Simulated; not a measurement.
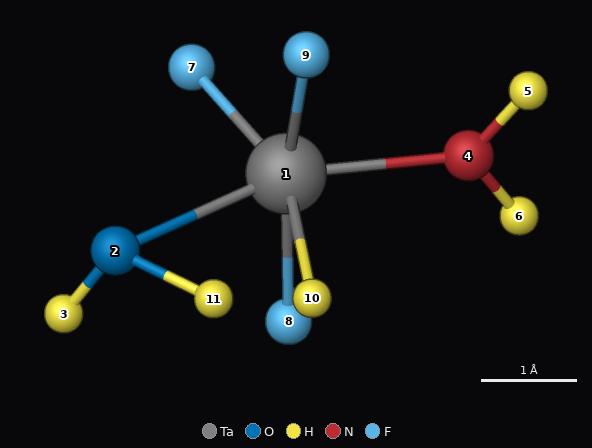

Fig. 1: The starting structure (ball-and-stick view, seen at a tilt; atoms are numbered from 1 in the order of the input). Sticks mark near contacts. Bond lengths as drawn: F–Ta 1.89 to 1.91 Å, H–N 1.03 Å, H–O 0.98 to 1.26 Å, H–Ta 1.99 Å, N–Ta 1.98 Å and O–Ta 2.16 Å.

## Run report: TaNH5OF3, molecular dynamics (part 1 of 3)

The run: molecular dynamics of TaNH5OF3. Method and program: RKS PBE/def2-SVP.

It belongs to a series of runs on one base structure; here: dynamics from the highest image of the converged band. Figures and captions count atoms from 1; the log counts them from 0 in places.

**Input file**
```yaml
crystal:
  periodic: [false, false, false]
  atoms:
    - { symbol: Ta, position_ang: [0.266135, -0.247247, 0.455417] }
    - { symbol: O, position_ang: [2.0762, -0.782125, -0.591869] }
    - { symbol: H, position_ang: [2.77093, -0.123252, -0.783727] }
    - { symbol: "N", position_ang: [-0.981062, 0.044764, 1.964684] }
    - { symbol: H, position_ang: [-1.740958, -0.598475, 2.218411] }
    - { symbol: H, position_ang: [-0.892951, 0.783676, 2.671579] }
    - { symbol: F, position_ang: [-0.458913, 0.587636, -1.086051] }
    - { symbol: F, position_ang: [1.231554, 1.253462, 1.125782] }
    - { symbol: F, position_ang: [-0.490034, -1.96016, 0.176989] }
    - { symbol: H, position_ang: [1.597115, -1.288534, 1.50605] }
    - { symbol: H, position_ang: [2.102684, -1.162345, 0.606634] }
basis:
  gaussian: { orbitals: def2-SVP }
hamiltonian:
  xc: pbe
md:
  timestep: 0.5
  n_steps: 200
  ensemble: nve
  temperature: 300.0
  initial_velocities: maxwell_boltzmann
  seed: 10962
```

Hardware: 4 threads of Intel Xeon (Granite Rapids), 32 GiB of memory available, shared host.

Launched with:
```bash
dft run input.yaml --threads 4 --pin off --max-ram 5120MiB --backend cpu --events-out ev --progress --plain --runs-dir out
```

**What the program printed**
```
Engine: dft, x86_64-unknown-linux-gnu
Functional definition: PBE
  parameter kappa = 0.804
  parameter beta = 0.06672455060314922
  exchange = pbe_x(kappa = kappa, mu = beta*pi^2/3)
  correlation = pbe_c(beta = beta)
1353 factors; their error is unknown
mean field evaluation 1: about -13290.3299 eV, gradient 9.7e1 eV
mean field evaluation 2: about -13116.0300 eV, gradient 2.8e2 eV
mean field evaluation 4: about -13306.9373 eV, gradient 1.6e1 eV
mean field evaluation 8: about -13307.4404 eV, gradient 3.1e-1 eV
mean field evaluation 16: about -13307.3686 eV, gradient 5.5e-3 eV
mean field -13307.36858125 eV, -489.0367753025 hartree, gradient 4.4e-5 eV, S^2 0.000000; 0 other end points of the search recorded, 0 dependent functions left out
the calculation of the forces begins
reference -13307.36864988 eV, -489.0367778246 hartree; 30, 30 occupied and 97, 97 virtual orbitals, 1353 factors
md step     0: t =     0.00 fs  T =   300.0 K  F+E_penalty+E_count = -13307.36858125 eV  E_kin = 0.349002 eV  conserved = -13307.01957925 eV  (33 SCF iters)
these checks for a lower state are left out or cut short: starts, cluster_reference, orbital_swaps, neighbouring_geometries, increment
1353 factors; their error is unknown
mean field -13307.36079231 eV, -489.0364890645 hartree, gradient 2.3e-5 eV, S^2 0.000000; 0 other end points of the search recorded, 0 dependent functions left out
the calculation of the forces begins
reference -13307.36086096 eV, -489.0364915870 hartree; 30, 30 occupied and 97, 97 virtual orbitals, 1353 factors
md step     1: t =     0.50 fs  T =   293.6 K  F+E_penalty+E_count = -13307.36079231 eV  E_kin = 0.341514 eV  conserved = -13307.01927817 eV  (33 SCF iters)
[... from here on the SCF iterations and repeated set-up lines of each step are left out, up to the last step ...]
md step     2: t =     1.00 fs  T =   277.3 K  F+E_penalty+E_count = -13307.34132853 eV  E_kin = 0.322543 eV  conserved = -13307.01878574 eV  (32 SCF iters)
md step     3: t =     1.50 fs  T =   257.2 K  F+E_penalty+E_count = -13307.31755853 eV  E_kin = 0.299254 eV  conserved = -13307.01830426 eV  (32 SCF iters)
md step     4: t =     2.00 fs  T =   239.8 K  F+E_penalty+E_count = -13307.29692022 eV  E_kin = 0.278952 eV  conserved = -13307.01796847 eV  (32 SCF iters)
md step     5: t =     2.50 fs  T =   229.4 K  F+E_penalty+E_count = -13307.28469093 eV  E_kin = 0.266844 eV  conserved = -13307.01784647 eV  (32 SCF iters)
md step     6: t =     3.00 fs  T =   227.7 K  F+E_penalty+E_count = -13307.28280717 eV  E_kin = 0.264850 eV  conserved = -13307.01795682 eV  (31 SCF iters)
md step     7: t =     3.50 fs  T =   233.2 K  F+E_penalty+E_count = -13307.28953855 eV  E_kin = 0.271264 eV  conserved = -13307.01827497 eV  (32 SCF iters)
md step     8: t =     4.00 fs  T =   241.7 K  F+E_penalty+E_count = -13307.29993939 eV  E_kin = 0.281219 eV  conserved = -13307.01872013 eV  (33 SCF iters)
md step     9: t =     4.50 fs  T =   247.7 K  F+E_penalty+E_count = -13307.30724029 eV  E_kin = 0.288103 eV  conserved = -13307.01913771 eV  (32 SCF iters)
md step    10: t =     5.00 fs  T =   245.9 K  F+E_penalty+E_count = -13307.30537176 eV  E_kin = 0.286061 eV  conserved = -13307.01931080 eV  (32 SCF iters)
md step    11: t =     5.50 fs  T =   234.9 K  F+E_penalty+E_count = -13307.29229484 eV  E_kin = 0.273237 eV  conserved = -13307.01905763 eV  (32 SCF iters)
md step    12: t =     6.00 fs  T =   218.5 K  F+E_penalty+E_count = -13307.27255308 eV  E_kin = 0.254139 eV  conserved = -13307.01841408 eV  (32 SCF iters)
md step    13: t =     6.50 fs  T =   205.1 K  F+E_penalty+E_count = -13307.25638229 eV  E_kin = 0.238637 eV  conserved = -13307.01774500 eV  (33 SCF iters)
md step    14: t =     7.00 fs  T =   203.3 K  F+E_penalty+E_count = -13307.25406528 eV  E_kin = 0.236527 eV  conserved = -13307.01753786 eV  (32 SCF iters)
md step    15: t =     7.50 fs  T =   215.6 K  F+E_penalty+E_count = -13307.26876831 eV  E_kin = 0.250808 eV  conserved = -13307.01795995 eV  (32 SCF iters)
md step    16: t =     8.00 fs  T =   236.8 K  F+E_penalty+E_count = -13307.29411985 eV  E_kin = 0.275431 eV  conserved = -13307.01868921 eV  (32 SCF iters)
md step    17: t =     8.50 fs  T =   257.6 K  F+E_penalty+E_count = -13307.31886957 eV  E_kin = 0.299627 eV  conserved = -13307.01924221 eV  (33 SCF iters)
md step    18: t =     9.00 fs  T =   270.5 K  F+E_penalty+E_count = -13307.33409315 eV  E_kin = 0.314724 eV  conserved = -13307.01936879 eV  (33 SCF iters)
md step    19: t =     9.50 fs  T =   273.4 K  F+E_penalty+E_count = -13307.33722795 eV  E_kin = 0.318105 eV  conserved = -13307.01912253 eV  (33 SCF iters)
md step    20: t =    10.00 fs  T =   269.0 K  F+E_penalty+E_count = -13307.33159655 eV  E_kin = 0.312900 eV  conserved = -13307.01869606 eV  (33 SCF iters)
md step    21: t =    10.50 fs  T =   262.4 K  F+E_penalty+E_count = -13307.32358910 eV  E_kin = 0.305317 eV  conserved = -13307.01827232 eV  (33 SCF iters)
md step    22: t =    11.00 fs  T =   259.4 K  F+E_penalty+E_count = -13307.31977890 eV  E_kin = 0.301808 eV  conserved = -13307.01797086 eV  (34 SCF iters)
md step    23: t =    11.50 fs  T =   263.9 K  F+E_penalty+E_count = -13307.32491833 eV  E_kin = 0.307062 eV  conserved = -13307.01785602 eV  (34 SCF iters)
md step    24: t =    12.00 fs  T =   277.5 K  F+E_penalty+E_count = -13307.34082007 eV  E_kin = 0.322867 eV  conserved = -13307.01795331 eV  (34 SCF iters)
md step    25: t =    12.50 fs  T =   298.9 K  F+E_penalty+E_count = -13307.36593474 eV  E_kin = 0.347686 eV  conserved = -13307.01824917 eV  (34 SCF iters)
md step    26: t =    13.00 fs  T =   324.0 K  F+E_penalty+E_count = -13307.39563483 eV  E_kin = 0.376962 eV  conserved = -13307.01867302 eV  (34 SCF iters)
md step    27: t =    13.50 fs  T =   347.6 K  F+E_penalty+E_count = -13307.42345402 eV  E_kin = 0.404378 eV  conserved = -13307.01907617 eV  (33 SCF iters)
md step    28: t =    14.00 fs  T =   364.7 K  F+E_penalty+E_count = -13307.44351719 eV  E_kin = 0.424270 eV  conserved = -13307.01924712 eV  (32 SCF iters)
md step    29: t =    14.50 fs  T =   373.7 K  F+E_penalty+E_count = -13307.45378010 eV  E_kin = 0.434764 eV  conserved = -13307.01901581 eV  (32 SCF iters)
md step    30: t =    15.00 fs  T =   378.2 K  F+E_penalty+E_count = -13307.45839854 eV  E_kin = 0.439963 eV  conserved = -13307.01843575 eV  (33 SCF iters)
md step    31: t =    15.50 fs  T =   385.7 K  F+E_penalty+E_count = -13307.46662204 eV  E_kin = 0.448757 eV  conserved = -13307.01786498 eV  (33 SCF iters)
md step    32: t =    16.00 fs  T =   403.7 K  F+E_penalty+E_count = -13307.48731957 eV  E_kin = 0.469590 eV  conserved = -13307.01772981 eV  (33 SCF iters)
md step    33: t =    16.50 fs  T =   433.8 K  F+E_penalty+E_count = -13307.52273179 eV  E_kin = 0.504613 eV  conserved = -13307.01811913 eV  (33 SCF iters)
md step    34: t =    17.00 fs  T =   471.4 K  F+E_penalty+E_count = -13307.56713815 eV  E_kin = 0.548430 eV  conserved = -13307.01870777 eV  (33 SCF iters)
md step    35: t =    17.50 fs  T =   509.2 K  F+E_penalty+E_count = -13307.61149229 eV  E_kin = 0.592379 eV  conserved = -13307.01911312 eV  (33 SCF iters)
md step    36: t =    18.00 fs  T =   541.5 K  F+E_penalty+E_count = -13307.64913624 eV  E_kin = 0.629937 eV  conserved = -13307.01919957 eV  (33 SCF iters)
md step    37: t =    18.50 fs  T =   566.6 K  F+E_penalty+E_count = -13307.67815996 eV  E_kin = 0.659116 eV  conserved = -13307.01904445 eV  (33 SCF iters)
md step    38: t =    19.00 fs  T =   586.1 K  F+E_penalty+E_count = -13307.70054885 eV  E_kin = 0.681780 eV  conserved = -13307.01876873 eV  (33 SCF iters)
md step    39: t =    19.50 fs  T =   603.4 K  F+E_penalty+E_count = -13307.72040720 eV  E_kin = 0.701944 eV  conserved = -13307.01846328 eV  (33 SCF iters)
md step    40: t =    20.00 fs  T =   622.6 K  F+E_penalty+E_count = -13307.74245948 eV  E_kin = 0.724256 eV  conserved = -13307.01820341 eV  (32 SCF iters)
md step    41: t =    20.50 fs  T =   647.0 K  F+E_penalty+E_count = -13307.77075158 eV  E_kin = 0.752682 eV  conserved = -13307.01806964 eV  (33 SCF iters)
md step    42: t =    21.00 fs  T =   678.4 K  F+E_penalty+E_count = -13307.80733680 eV  E_kin = 0.789204 eV  conserved = -13307.01813248 eV  (33 SCF iters)
md step    43: t =    21.50 fs  T =   715.8 K  F+E_penalty+E_count = -13307.85117459 eV  E_kin = 0.832755 eV  conserved = -13307.01841997 eV  (32 SCF iters)
md step    44: t =    22.00 fs  T =   755.5 K  F+E_penalty+E_count = -13307.89776681 eV  E_kin = 0.878889 eV  conserved = -13307.01887762 eV  (32 SCF iters)
md step    45: t =    22.50 fs  T =   791.5 K  F+E_penalty+E_count = -13307.94012678 eV  E_kin = 0.920785 eV  conserved = -13307.01934159 eV  (31 SCF iters)
md step    46: t =    23.00 fs  T =   818.2 K  F+E_penalty+E_count = -13307.97141494 eV  E_kin = 0.951850 eV  conserved = -13307.01956464 eV  (31 SCF iters)
md step    47: t =    23.50 fs  T =   833.3 K  F+E_penalty+E_count = -13307.98870335 eV  E_kin = 0.969359 eV  conserved = -13307.01934434 eV  (31 SCF iters)
md step    48: t =    24.00 fs  T =   839.9 K  F+E_penalty+E_count = -13307.99581596 eV  E_kin = 0.977084 eV  conserved = -13307.01873200 eV  (31 SCF iters)
md step    49: t =    24.50 fs  T =   846.0 K  F+E_penalty+E_count = -13308.00227588 eV  E_kin = 0.984165 eV  conserved = -13307.01811078 eV  (31 SCF iters)
md step    50: t =    25.00 fs  T =   859.2 K  F+E_penalty+E_count = -13308.01749077 eV  E_kin = 0.999554 eV  conserved = -13307.01793714 eV  (32 SCF iters)
md step    51: t =    25.50 fs  T =   881.7 K  F+E_penalty+E_count = -13308.04405834 eV  E_kin = 1.025726 eV  conserved = -13307.01833204 eV  (32 SCF iters)
md step    52: t =    26.00 fs  T =   908.5 K  F+E_penalty+E_count = -13308.07595126 eV  E_kin = 1.056948 eV  conserved = -13307.01900340 eV  (32 SCF iters)
md step    53: t =    26.50 fs  T =   931.1 K  F+E_penalty+E_count = -13308.10277415 eV  E_kin = 1.083232 eV  conserved = -13307.01954235 eV  (32 SCF iters)
md step    54: t =    27.00 fs  T =   942.3 K  F+E_penalty+E_count = -13308.11595961 eV  E_kin = 1.096251 eV  conserved = -13307.01970863 eV  (32 SCF iters)
md step    55: t =    27.50 fs  T =   939.7 K  F+E_penalty+E_count = -13308.11264767 eV  E_kin = 1.093158 eV  conserved = -13307.01948979 eV  (32 SCF iters)
md step    56: t =    28.00 fs  T =   925.8 K  F+E_penalty+E_count = -13308.09607659 eV  E_kin = 1.077048 eV  conserved = -13307.01902843 eV  (32 SCF iters)
md step    57: t =    28.50 fs  T =   906.8 K  F+E_penalty+E_count = -13308.07345193 eV  E_kin = 1.054928 eV  conserved = -13307.01852443 eV  (32 SCF iters)
md step    58: t =    29.00 fs  T =   889.4 K  F+E_penalty+E_count = -13308.05279438 eV  E_kin = 1.034635 eV  conserved = -13307.01815949 eV  (32 SCF iters)
md step    59: t =    29.50 fs  T =   878.4 K  F+E_penalty+E_count = -13308.03998428 eV  E_kin = 1.021926 eV  conserved = -13307.01805864 eV  (32 SCF iters)
md step    60: t =    30.00 fs  T =   875.4 K  F+E_penalty+E_count = -13308.03670088 eV  E_kin = 1.018428 eV  conserved = -13307.01827306 eV  (32 SCF iters)
md step    61: t =    30.50 fs  T =   877.5 K  F+E_penalty+E_count = -13308.03960129 eV  E_kin = 1.020837 eV  conserved = -13307.01876464 eV  (33 SCF iters)
md step    62: t =    31.00 fs  T =   878.2 K  F+E_penalty+E_count = -13308.04102467 eV  E_kin = 1.021645 eV  conserved = -13307.01937969 eV  (32 SCF iters)
md step    63: t =    31.50 fs  T =   869.7 K  F+E_penalty+E_count = -13308.03155882 eV  E_kin = 1.011717 eV  conserved = -13307.01984141 eV  (32 SCF iters)
md step    64: t =    32.00 fs  T =   846.3 K  F+E_penalty+E_count = -13308.00442032 eV  E_kin = 0.984590 eV  conserved = -13307.01982982 eV  (32 SCF iters)
md step    65: t =    32.50 fs  T =   808.9 K  F+E_penalty+E_count = -13307.96023666 eV  E_kin = 0.941036 eV  conserved = -13307.01920094 eV  (32 SCF iters)
md step    66: t =    33.00 fs  T =   765.6 K  F+E_penalty+E_count = -13307.90887920 eV  E_kin = 0.890643 eV  conserved = -13307.01823606 eV  (32 SCF iters)
md step    67: t =    33.50 fs  T =   728.4 K  F+E_penalty+E_count = -13307.86494897 eV  E_kin = 0.847365 eV  conserved = -13307.01758381 eV  (32 SCF iters)
md step    68: t =    34.00 fs  T =   705.2 K  F+E_penalty+E_count = -13307.83817684 eV  E_kin = 0.820439 eV  conserved = -13307.01773755 eV  (31 SCF iters)
md step    69: t =    34.50 fs  T =   694.4 K  F+E_penalty+E_count = -13307.82634138 eV  E_kin = 0.807803 eV  conserved = -13307.01853879 eV  (32 SCF iters)
md step    70: t =    35.00 fs  T =   686.1 K  F+E_penalty+E_count = -13307.81753961 eV  E_kin = 0.798190 eV  conserved = -13307.01934974 eV  (32 SCF iters)
md step    71: t =    35.50 fs  T =   670.3 K  F+E_penalty+E_count = -13307.79948445 eV  E_kin = 0.779838 eV  conserved = -13307.01964679 eV  (32 SCF iters)
md step    72: t =    36.00 fs  T =   643.0 K  F+E_penalty+E_count = -13307.76743678 eV  E_kin = 0.748086 eV  conserved = -13307.01935110 eV  (33 SCF iters)
md step    73: t =    36.50 fs  T =   607.8 K  F+E_penalty+E_count = -13307.72575002 eV  E_kin = 0.707041 eV  conserved = -13307.01870890 eV  (33 SCF iters)
md step    74: t =    37.00 fs  T =   572.8 K  F+E_penalty+E_count = -13307.68434603 eV  E_kin = 0.666307 eV  conserved = -13307.01803917 eV  (32 SCF iters)
md step    75: t =    37.50 fs  T =   546.9 K  F+E_penalty+E_count = -13307.65378749 eV  E_kin = 0.636208 eV  conserved = -13307.01757928 eV  (32 SCF iters)
md step    76: t =    38.00 fs  T =   536.4 K  F+E_penalty+E_count = -13307.64141648 eV  E_kin = 0.623965 eV  conserved = -13307.01745182 eV  (33 SCF iters)
md step    77: t =    38.50 fs  T =   542.9 K  F+E_penalty+E_count = -13307.64927161 eV  E_kin = 0.631592 eV  conserved = -13307.01768006 eV  (30 SCF iters)
md step    78: t =    39.00 fs  T =   563.4 K  F+E_penalty+E_count = -13307.67367115 eV  E_kin = 0.655472 eV  conserved = -13307.01819878 eV  (32 SCF iters)
md step    79: t =    39.50 fs  T =   591.0 K  F+E_penalty+E_count = -13307.70632852 eV  E_kin = 0.687482 eV  conserved = -13307.01884604 eV  (31 SCF iters)
md step    80: t =    40.00 fs  T =   616.9 K  F+E_penalty+E_count = -13307.73705910 eV  E_kin = 0.717696 eV  conserved = -13307.01936292 eV  (31 SCF iters)
md step    81: t =    40.50 fs  T =   634.8 K  F+E_penalty+E_count = -13307.75793209 eV  E_kin = 0.738473 eV  conserved = -13307.01945889 eV  (31 SCF iters)
md step    82: t =    41.00 fs  T =   643.6 K  F+E_penalty+E_count = -13307.76769338 eV  E_kin = 0.748707 eV  conserved = -13307.01898652 eV  (32 SCF iters)
md step    83: t =    41.50 fs  T =   649.5 K  F+E_penalty+E_count = -13307.77373939 eV  E_kin = 0.755581 eV  conserved = -13307.01815818 eV  (32 SCF iters)
md step    84: t =    42.00 fs  T =   662.8 K  F+E_penalty+E_count = -13307.78863069 eV  E_kin = 0.771086 eV  conserved = -13307.01754434 eV  (32 SCF iters)
md step    85: t =    42.50 fs  T =   691.0 K  F+E_penalty+E_count = -13307.82153501 eV  E_kin = 0.803873 eV  conserved = -13307.01766204 eV  (32 SCF iters)
md step    86: t =    43.00 fs  T =   732.6 K  F+E_penalty+E_count = -13307.87072690 eV  E_kin = 0.852260 eV  conserved = -13307.01846680 eV  (33 SCF iters)
md step    87: t =    43.50 fs  T =   777.8 K  F+E_penalty+E_count = -13307.92424329 eV  E_kin = 0.904868 eV  conserved = -13307.01937542 eV  (31 SCF iters)
md step    88: t =    44.00 fs  T =   815.3 K  F+E_penalty+E_count = -13307.96831722 eV  E_kin = 0.948494 eV  conserved = -13307.01982273 eV  (31 SCF iters)
```

Cost: the PBE/def2-SVP dynamics run behind this (11 atoms in its input) needed 2.6 min on 4 threads of Intel Xeon 6975P-C (Granite Rapids). The machine was shared with other jobs. The program was a development build.
